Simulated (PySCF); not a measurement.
# C4H6B2O: NMR shifts at several levels of theory, part 2 of 2

PySCF 2.14.0. Atoms count from 0.

## 8. Shielding tensors: PBE0/pcSseg-1

The job: settings as JSON, then the geometry in Å.

```
{"job": {"kind": "nmr", "xc": "PBE0", "basis": "pcSseg-1", "pop": false}, "charge": 0, "multiplicity": 1}
B      3.140284     1.538759     0.360363
O      2.278190     0.604818     0.758493
B      1.402051    -0.331841     1.146114
C      0.123344    -0.575486     0.352576
C     -0.921603    -0.810479    -0.239298
C     -2.124987    -1.109335    -0.930313
C     -3.173082    -0.278101    -1.028625
H      4.023113     1.222481    -0.404822
H      3.012590     2.666284     0.781438
H      1.654083    -0.974413     2.139207
H     -2.174269    -2.102962    -1.392590
H     -4.075463    -0.583627    -1.562509
H     -3.159312     0.716256    -0.575876
```

Method: GIAO PBE0/pcSseg-1 NMR shielding, non-relativistic, gas phase.

Output:

```text
coarse grid: 11328 points
cycle   1  E = -280.4395815149  dE =  7.903e-01  |g| = 6.185e-01  |ddm| = 3.403e+00
cycle   2  E = -280.3019395975  dE =  1.376e-01  |g| = 1.049e+00  |ddm| = 9.929e-01
cycle   3  E = -280.5101488665  dE = -2.082e-01  |g| = 1.517e-01  |ddm| = 6.646e-01
cycle   4  E = -280.5148348948  dE = -4.686e-03  |g| = 7.066e-02  |ddm| = 1.687e-01
cycle   5  E = -280.5158470000  dE = -1.012e-03  |g| = 3.483e-02  |ddm| = 6.560e-02
cycle   6  E = -280.5161387325  dE = -2.917e-04  |g| = 2.790e-03  |ddm| = 2.623e-02
cycle   7  E = -280.5161404993  dE = -1.767e-06  |g| = 1.184e-03  |ddm| = 3.802e-03
final grid: 110688 points
cycle   8  E = -280.5684835698  dE = -2.832e-05  |g| = 8.538e-03  |ddm| = 3.898e-02
cycle   9  E = -280.5684638505  dE =  1.972e-05  |g| = 1.369e-02  |ddm| = 1.403e-02
cycle  10  E = -280.5684982008  dE = -3.435e-05  |g| = 1.549e-03  |ddm| = 8.385e-03
cycle  11  E = -280.5684987206  dE = -5.198e-07  |g| = 5.943e-04  |ddm| = 1.488e-03
cycle  12  E = -280.5684988037  dE = -8.309e-08  |g| = 1.479e-04  |ddm| = 4.730e-04
cycle  13  E = -280.5684988089  dE = -5.243e-09  |g| = 3.145e-05  |ddm| = 1.328e-04
cycle  14  E = -280.5684988092  dE = -2.669e-10  |g| = 1.152e-05  |ddm| = 3.876e-05
converged SCF energy = -280.5684988092

GIAO shielding tensors (ppm)
atom      isotropic    diamagn.    paramagn.     s11        s22        s33       span
  0 B       57.784     195.182    -137.398     10.831     55.831    106.690     95.859
  1 O        3.574     391.698    -388.124   -139.573     61.469     88.827    228.401
  2 B       70.470     198.869    -128.399     36.534     65.917    108.958     72.424
  3 C       79.458     258.580    -179.122      7.339     13.560    217.477    210.139
  4 C       68.743     262.654    -193.911    -22.952     -5.041    234.220    257.172
  5 C       59.790     261.271    -201.482    -54.160     74.614    158.915    213.075
  6 C       47.282     255.851    -208.569    -78.748     56.680    163.915    242.663
  7 H       25.808      28.921      -3.113     25.322     25.780     26.323      1.002
  8 H       25.794      29.450      -3.656     25.329     25.773     26.280      0.951
  9 H       26.065      28.045      -1.980     24.117     25.599     28.480      4.363
 10 H       25.188      29.062      -3.874     22.764     25.286     27.513      4.749
 11 H       25.426      27.260      -1.834     22.344     25.261     28.674      6.330
 12 H       25.279      32.234      -6.955     21.546     24.944     29.347      7.801
```

Run time: 13 s. Hardware: 1 thread of Arm Neoverse V1, shared host; peak memory 0.84 GiB.

This run: δ C6 137.1, C5 124.6, C4 115.7, C3 104.9, H10 6.08, H12 5.99 ppm.

## 9. Nuclear shieldings: B97-2/pcSseg-1

Settings changed since step 8:

```diff
@@ -1,2 +1,2 @@
-{"job": {"kind": "nmr", "xc": "PBE0", "basis": "pcSseg-1", "pop": false}, "charge": 0, "multiplicity": 1}
+{"job": {"kind": "nmr", "xc": "B97-2", "basis": "pcSseg-1", "pop": false}, "charge": 0, "multiplicity": 1}
 B      3.140284     1.538759     0.360363
```

Method: GIAO B97-2/pcSseg-1 NMR shielding, non-relativistic, gas phase.

Output:

```text
coarse grid: 11328 points
cycle   1  E = -280.6880843026  dE =  7.645e-01  |g| = 6.516e-01  |ddm| = 3.419e+00
cycle   2  E = -280.5133409678  dE =  1.747e-01  |g| = 1.142e+00  |ddm| = 1.062e+00
cycle   3  E = -280.7649229920  dE = -2.516e-01  |g| = 1.690e-01  |ddm| = 7.342e-01
cycle   4  E = -280.7707506692  dE = -5.828e-03  |g| = 8.086e-02  |ddm| = 1.921e-01
cycle   5  E = -280.7721010058  dE = -1.350e-03  |g| = 3.943e-02  |ddm| = 7.610e-02
cycle   6  E = -280.7724805414  dE = -3.795e-04  |g| = 3.343e-03  |ddm| = 2.995e-02
cycle   7  E = -280.7724830534  dE = -2.512e-06  |g| = 1.522e-03  |ddm| = 4.808e-03
final grid: 110688 points
cycle   8  E = -280.8178616879  dE = -4.391e-05  |g| = 5.898e-03  |ddm| = 5.034e-02
cycle   9  E = -280.8178501928  dE =  1.150e-05  |g| = 1.004e-02  |ddm| = 8.443e-03
cycle  10  E = -280.8178682317  dE = -1.804e-05  |g| = 6.695e-04  |ddm| = 5.510e-03
cycle  11  E = -280.8178683208  dE = -8.906e-08  |g| = 3.423e-04  |ddm| = 7.450e-04
cycle  12  E = -280.8178683438  dE = -2.298e-08  |g| = 1.678e-04  |ddm| = 3.451e-04
cycle  13  E = -280.8178683512  dE = -7.471e-09  |g| = 3.256e-05  |ddm| = 1.525e-04
cycle  14  E = -280.8178683515  dE = -2.669e-10  |g| = 1.205e-05  |ddm| = 3.637e-05
converged SCF energy = -280.8178683515

GIAO shielding tensors (ppm)
atom      isotropic    diamagn.    paramagn.     s11        s22        s33       span
  0 B       61.114     195.128    -134.013     17.478     59.090    106.776     89.298
  1 O       16.355     391.977    -375.623   -119.036     71.105     96.995    216.031
  2 B       72.981     199.116    -126.135     41.148     68.820    108.975     67.827
  3 C       81.917     258.290    -176.373     11.258     17.335    217.158    205.900
  4 C       71.330     262.543    -191.213    -19.042     -1.621    234.654    253.696
  5 C       62.263     261.326    -199.063    -48.219     77.018    157.991    206.209
  6 C       50.061     255.609    -205.548    -72.709     60.079    162.815    235.524
  7 H       26.041      29.105      -3.065     25.510     25.967     26.645      1.135
  8 H       26.027      29.645      -3.618     25.516     25.969     26.596      1.080
  9 H       26.277      28.264      -1.987     24.295     25.846     28.689      4.394
 10 H       25.357      29.240      -3.883     22.933     25.522     27.617      4.684
 11 H       25.611      27.312      -1.701     22.578     25.427     28.828      6.250
 12 H       25.456      32.488      -7.033     21.789     25.111     29.467      7.678
```

Run time: 14 s. Hardware: 1 thread of Arm Neoverse V1, shared host; peak memory 0.83 GiB.

In short: δ C6 133.6, C5 121.4, C4 112.4, C3 101.8, H10 6.02, H12 5.92 ppm.

## 10. Shielding tensors: PBE/pcSseg-1

Settings changed since step 9:

```diff
@@ -1,2 +1,2 @@
-{"job": {"kind": "nmr", "xc": "B97-2", "basis": "pcSseg-1", "pop": false}, "charge": 0, "multiplicity": 1}
+{"job": {"kind": "nmr", "xc": "PBE", "basis": "pcSseg-1", "pop": false}, "charge": 0, "multiplicity": 1}
 B      3.140284     1.538759     0.360363
```

Method: GIAO PBE/pcSseg-1 NMR shielding, non-relativistic, gas phase.

Output:

```text
coarse grid: 11328 points
cycle   1  E = -280.3577417588  dE =  6.484e-01  |g| = 7.587e-01  |ddm| = 3.494e+00
cycle   2  E = -279.7950940593  dE =  5.626e-01  |g| = 1.786e+00  |ddm| = 1.563e+00
cycle   3  E = -280.4372709015  dE = -6.422e-01  |g| = 3.973e-01  |ddm| = 1.225e+00
cycle   4  E = -280.4705918812  dE = -3.332e-02  |g| = 1.797e-01  |ddm| = 4.384e-01
cycle   5  E = -280.4752547118  dE = -4.663e-03  |g| = 1.285e-01  |ddm| = 2.044e-01
cycle   6  E = -280.4794123188  dE = -4.158e-03  |g| = 1.509e-02  |ddm| = 9.818e-02
cycle   7  E = -280.4794645486  dE = -5.223e-05  |g| = 7.909e-03  |ddm| = 2.357e-02
cycle   8  E = -280.4794791153  dE = -1.457e-05  |g| = 3.092e-03  |ddm| = 9.093e-03
cycle   9  E = -280.4794817482  dE = -2.633e-06  |g| = 1.144e-03  |ddm| = 3.341e-03
final grid: 110688 points
cycle  10  E = -280.5502593748  dE = -2.259e-05  |g| = 1.552e-02  |ddm| = 5.186e-02
cycle  11  E = -280.5500499579  dE =  2.094e-04  |g| = 3.558e-02  |ddm| = 3.307e-02
cycle  12  E = -280.5503003526  dE = -2.504e-04  |g| = 6.975e-03  |ddm| = 2.441e-02
cycle  13  E = -280.5503112197  dE = -1.087e-05  |g| = 2.661e-03  |ddm| = 6.229e-03
cycle  14  E = -280.5503129732  dE = -1.753e-06  |g| = 3.654e-04  |ddm| = 1.985e-03
cycle  15  E = -280.5503130054  dE = -3.220e-08  |g| = 1.622e-04  |ddm| = 4.856e-04
cycle  16  E = -280.5503130128  dE = -7.458e-09  |g| = 6.875e-05  |ddm| = 2.063e-04
cycle  17  E = -280.5503130141  dE = -1.258e-09  |g| = 1.113e-05  |ddm| = 5.373e-05
cycle  18  E = -280.5503130141  dE = -2.859e-11  |g| = 3.880e-06  |ddm| = 1.500e-05
converged SCF energy = -280.5503130141

GIAO shielding tensors (ppm)
atom      isotropic    diamagn.    paramagn.     s11        s22        s33       span
  0 B       53.331     196.351    -143.020      7.089     50.456    102.447     95.359
  1 O      -22.093     391.070    -413.163   -166.093     35.288     64.525    230.618
  2 B       67.339     200.098    -132.758     34.362     62.292    105.363     71.001
  3 C       73.712     258.855    -185.143      4.437     10.848    205.851    201.415
  4 C       62.407     261.010    -198.603    -24.966     -8.188    220.376    245.342
  5 C       57.396     261.911    -204.515    -47.977     67.735    152.429    200.406
  6 C       45.939     254.975    -209.036    -73.580     51.861    159.537    233.117
  7 H       25.592      28.937      -3.346     25.218     25.552     26.005      0.786
  8 H       25.576      29.495      -3.918     25.227     25.519     25.983      0.755
  9 H       25.886      28.155      -2.269     24.092     25.335     28.230      4.138
 10 H       25.090      29.107      -4.017     22.791     25.190     27.289      4.498
 11 H       25.461      27.138      -1.678     22.421     25.468     28.493      6.072
 12 H       25.289      32.594      -7.304     21.654     25.161     29.053      7.398
```

Run time: 20 s. Hardware: 1 thread of Arm Neoverse V1, shared host; peak memory 0.73 GiB.

Key values: δ C6 134.1, C5 122.6, C4 117.6, C3 106.3, H10 6.11, H12 5.91 ppm.

## 11. Nuclear shieldings: PBE0/6-31G

Settings changed since step 10:

```diff
@@ -1,2 +1,2 @@
-{"job": {"kind": "nmr", "xc": "PBE", "basis": "pcSseg-1", "pop": false}, "charge": 0, "multiplicity": 1}
+{"job": {"kind": "nmr", "xc": "PBE0", "basis": "6-31G", "pop": true}, "charge": 0, "multiplicity": 1}
 B      3.140284     1.538759     0.360363
```

Method: GIAO PBE0/6-31G NMR shielding, non-relativistic, gas phase.

Output:

```text
coarse grid: 11328 points
cycle   1  E = -280.5086743631  dE =  8.444e-01  |g| = 5.801e-01  |ddm| = 3.662e+00
cycle   2  E = -280.3580837910  dE =  1.506e-01  |g| = 1.043e+00  |ddm| = 1.183e+00
cycle   3  E = -280.5767137550  dE = -2.186e-01  |g| = 1.284e-01  |ddm| = 8.178e-01
cycle   4  E = -280.5802461836  dE = -3.532e-03  |g| = 6.809e-02  |ddm| = 1.944e-01
cycle   5  E = -280.5812853986  dE = -1.039e-03  |g| = 2.902e-02  |ddm| = 8.345e-02
cycle   6  E = -280.5814969054  dE = -2.115e-04  |g| = 1.554e-03  |ddm| = 2.564e-02
cycle   7  E = -280.5814975059  dE = -6.005e-07  |g| = 7.621e-04  |ddm| = 2.663e-03
final grid: 110688 points
cycle   8  E = -280.5291593110  dE = -1.407e-05  |g| = 7.058e-03  |ddm| = 2.089e-02
cycle   9  E = -280.5291471231  dE =  1.219e-05  |g| = 1.086e-02  |ddm| = 1.396e-02
cycle  10  E = -280.5291710979  dE = -2.397e-05  |g| = 1.689e-03  |ddm| = 8.625e-03
cycle  11  E = -280.5291717473  dE = -6.494e-07  |g| = 5.807e-04  |ddm| = 1.918e-03
cycle  12  E = -280.5291718315  dE = -8.416e-08  |g| = 1.047e-04  |ddm| = 5.856e-04
cycle  13  E = -280.5291718341  dE = -2.612e-09  |g| = 2.621e-05  |ddm| = 1.214e-04
cycle  14  E = -280.5291718343  dE = -1.968e-10  |g| = 8.254e-06  |ddm| = 3.956e-05
converged SCF energy = -280.5291718343

GIAO shielding tensors (ppm)
atom      isotropic    diamagn.    paramagn.     s11        s22        s33       span
  0 B       74.814     195.077    -120.263     28.343     77.800    118.301     89.958
  1 O       23.784     402.161    -378.377   -108.529     76.234    103.647    212.176
  2 B       85.403     199.242    -113.839     52.743     86.138    117.328     64.585
  3 C      102.864     270.614    -167.750     37.715     46.462    224.417    186.702
  4 C       91.630     265.465    -173.835     11.488     25.323    238.079    226.591
  5 C       83.961     259.942    -175.981    -20.243     96.341    175.786    196.029
  6 C       71.904     255.566    -183.663    -39.977     77.196    178.492    218.469
  7 H       26.162      29.325      -3.163     25.922     26.138     26.427      0.505
  8 H       26.151      29.799      -3.648     25.900     26.138     26.414      0.514
  9 H       26.614      28.736      -2.122     25.187     25.862     28.793      3.606
 10 H       26.277      27.616      -1.339     24.130     26.377     28.324      4.194
 11 H       26.600      27.173      -0.574     23.801     26.531     29.466      5.665
 12 H       26.417      32.177      -5.760     22.988     26.095     30.168      7.180
```

It took 6.7 s on 1 thread of Arm Neoverse V1, shared host; peak memory 0.54 GiB.

This run: δ C6 127.6, C5 115.6, C4 107.9, C3 96.7, H7 6.46, H10 6.34 ppm (means over like atoms).

## 12. NMR shieldings: PBE0/STO-3G

Settings changed since step 11:

```diff
@@ -1,2 +1,2 @@
-{"job": {"kind": "nmr", "xc": "PBE0", "basis": "6-31G", "pop": true}, "charge": 0, "multiplicity": 1}
+{"job": {"kind": "nmr", "xc": "PBE0", "basis": "STO-3G", "pop": true}, "charge": 0, "multiplicity": 1}
 B      3.140284     1.538759     0.360363
```

Level: GIAO PBE0/STO-3G NMR shielding, non-relativistic, gas phase.

Output:

```text
coarse grid: 11328 points
cycle   1  E = -277.0325978475  dE =  9.310e-01  |g| = 4.888e-01  |ddm| = 4.882e+00
cycle   2  E = -276.8329189288  dE =  1.997e-01  |g| = 1.045e+00  |ddm| = 1.614e+00
cycle   3  E = -277.1115518036  dE = -2.786e-01  |g| = 7.542e-02  |ddm| = 1.028e+00
cycle   4  E = -277.1120290891  dE = -4.773e-04  |g| = 7.327e-02  |ddm| = 1.572e-01
cycle   5  E = -277.1134614342  dE = -1.432e-03  |g| = 1.469e-02  |ddm| = 7.918e-02
cycle   6  E = -277.1135269167  dE = -6.548e-05  |g| = 1.918e-03  |ddm| = 1.997e-02
cycle   7  E = -277.1135278363  dE = -9.196e-07  |g| = 1.079e-03  |ddm| = 3.869e-03
final grid: 110688 points
cycle   8  E = -277.0900988371  dE = -2.412e-06  |g| = 7.905e-03  |ddm| = 1.845e-02
cycle   9  E = -277.0900748298  dE =  2.401e-05  |g| = 1.230e-02  |ddm| = 2.216e-02
cycle  10  E = -277.0901170510  dE = -4.222e-05  |g| = 5.796e-04  |ddm| = 1.341e-02
cycle  11  E = -277.0901171209  dE = -6.993e-08  |g| = 3.704e-04  |ddm| = 9.946e-04
cycle  12  E = -277.0901171586  dE = -3.763e-08  |g| = 7.569e-05  |ddm| = 4.084e-04
cycle  13  E = -277.0901171599  dE = -1.345e-09  |g| = 3.896e-05  |ddm| = 1.239e-04
cycle  14  E = -277.0901171604  dE = -4.537e-10  |g| = 7.614e-06  |ddm| = 4.785e-05
converged SCF energy = -277.0901171604

GIAO shielding tensors (ppm)
atom      isotropic    diamagn.    paramagn.     s11        s22        s33       span
  0 B       88.107     198.952    -110.845     52.658     78.934    132.730     80.072
  1 O      154.610     385.044    -230.434    -61.289    257.354    267.764    329.053
  2 B       99.871     200.023    -100.152     74.892     90.781    133.940     59.048
  3 C      146.699     267.061    -120.363    101.856    112.410    225.829    123.973
  4 C      143.141     268.336    -125.195     92.264     98.279    238.881    146.618
  5 C      132.300     252.612    -120.312     47.814    139.812    209.274    161.460
  6 C      121.126     252.422    -131.296     23.961    123.704    215.714    191.753
  7 H       27.437      30.126      -2.689     27.208     27.373     27.730      0.522
  8 H       27.419      30.720      -3.301     27.184     27.347     27.725      0.542
  9 H       27.680      29.583      -1.903     26.272     26.782     29.987      3.715
 10 H       26.856      29.368      -2.512     24.487     27.447     28.633      4.146
 11 H       26.751      28.113      -1.362     24.070     26.122     30.060      5.991
 12 H       26.880      32.599      -5.719     23.397     25.998     31.244      7.847
```

Wall time 3.6 s (1 thread of Arm Neoverse V1, shared host); peak memory 0.54 GiB.

In short: δ C6 113.6, C5 102.4, C4 91.5, C3 88.0, H11 5.85, H10 5.75 ppm.

## 13. Comparing the runs: NMR shifts

Shifts (ppm) of some atoms, chosen among heavy atoms and hydrogens apart, means over like atoms, with basis size and wall time:

```tsv
run	C6	C5	C4	C3	H7	H9	O1	functions	time
BP86/pcSseg-1	134.0	122.5	117.2	105.8	5.57	5.29	349.3	149	20 s
WP04/pcSseg-1	134.9	122.6	109.3	99.9	4.73	4.57	283.9	149	14 s
B3LYP/pcSseg-1	136.1	124.7	115.3	104.1	5.37	5.10	335.4	149	13 s
LDA/pcSseg-1	141.0	128.6	124.6	113.2	5.81	5.47	383.3	149	16 s
B97-D/pcSseg-1	129.4	118.2	111.8	100.7	5.39	5.12	326.0	149	19 s
PBE0/pcSseg-1	137.1	124.6	115.7	104.9	5.47	5.20	331.0	149	13 s
B97-2/pcSseg-1	133.6	121.4	112.4	101.8	5.34	5.10	315.3	149	14 s
PBE/pcSseg-1	134.1	122.6	117.6	106.3	5.61	5.31	356.7	149	20 s
PBE0/6-31G	127.6	115.6	107.9	96.7	6.46	6.00	294.7	75	6.7 s
PBE0/STO-3G	113.6	102.4	91.5	88.0	5.18	4.92	187.1	41	3.6 s
```

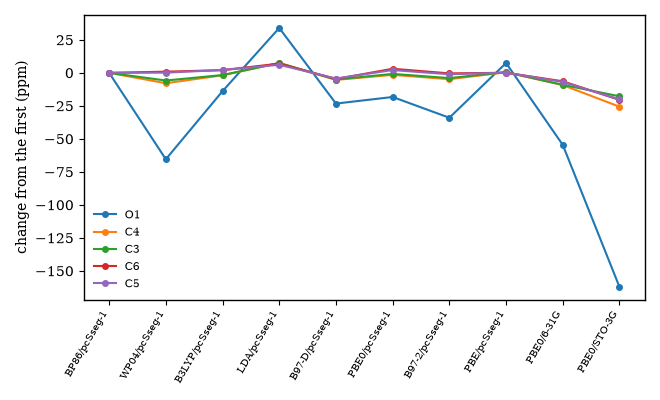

How five of the tabulated atoms move from run to run.

## 14. Outcome

What follows sums up all 2 parts.

| quantity | value |
| --- | --- |
| point group | C1 |
| rotational constants (main isotopes) | 9.93, 0.92, 0.87 GHz |
| ¹³C shifts against TMS (BP86/pcSseg-1) | 134.0, 122.5, 117.2, 105.8 ppm |
| ¹H shifts against TMS (BP86/pcSseg-1, means over atoms taken as alike) | 6.09, 5.91, 5.73, 5.57, 5.29 ppm |
| ¹¹B shifts against BF3·OEt2 (BP86/pcSseg-1) | 40.7, 27.2 ppm |
| ¹⁷O shifts against H2O (BP86/pcSseg-1) | 349.3 ppm |
| range of the shift of O1 (minimal bases aside) | 283.9 to 383.3 ppm |
| property runs in this session | 10, of which 0 failed and 1 gave unsound results |

Single values in the summary come from the first sound run of each kind (BP86/pcSseg-1), which need not be the best level. The start of the PBE0/def2-SVP relaxation was shaken at random by about 0.01 Å, so part of the energy gained, and of the first lengths quoted, undoes that. Over 9 steps the energy fell by 0.205 eV; of the close pairs, B2–C3 changed most, 1.475 to 1.525 Å. C6 (terminal =CH2 carbon) lies farthest downfield among carbon, at 134.0 ppm; the olefinic region. The most deshielded hydrogen is H10 (hydrogen on an alkene CH), at 6.09 ppm: attached to an sp2 carbon and in the plane of the double bond. At BP86/pcSseg-1: The largest span, 246 ppm, is at C4, where the paramagnetic term is -199 ppm. Leaving out the minimal-basis runs, which are unusable for shieldings: In ppm, O1 moves most: its shift spreads over 99.4 ppm, from 283.9 (WP04/pcSseg-1) to 383.3 (LDA/pcSseg-1).
